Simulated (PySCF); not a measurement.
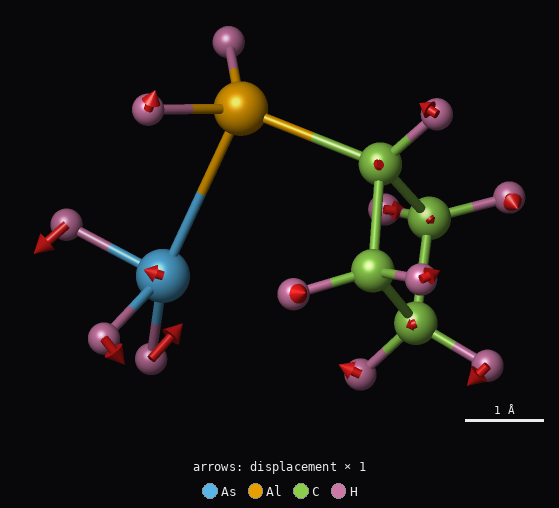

A relaxation of C4H12AlAs. The starting structure is drawn; red arrows show the displacements, at their true length. The two geometries are superimposed by the best rigid fit.

A ball-and-stick model, seen at a tilt.

The start comes from GFN2-xTB.

These are results of PySCF 2.14.0, density-fitted response routines, PBE0-D3(BJ)/def2-SVP geometry optimisation, gas phase, not measurements. 

Question: Atoms of which element are displaced furthest, and by how much?

Answer: Hydrogen: up to 0.64 Å, against 0.27 Å for arsenic.

Question: What did the optimiser do to the structure, and how much energy did it gain?

Answer: The energy falls by 39.9 kJ/mol in 17 geometry steps. The largest force component goes from 1.2 to 0.021 eV/Å. The largest move after the best rigid fit is that of an H atom, 0.64 Å. Largest moves by element: H 0.64 Å, As 0.27 Å, C 0.14 Å, Al 0.04 Å. Near-neighbour distances that change, for instance: Al–H 1.565 → 1.605 Å, As–H 1.482 → 1.511 Å, Al–C 2.011 → 1.982 Å, Al–As 2.616 → 2.635 Å. Among the angles between lasting bonds that change: Al–As–H 156.0° → 121.6°, Al–As–H 94.5° → 116.7°, Al–C–H 120.4° → 105.6°.

The PBE0-D3(BJ)/def2-SVP geometry optimisation behind this (18 atoms in its input) needed 4.4 min on one thread (processor not recorded).
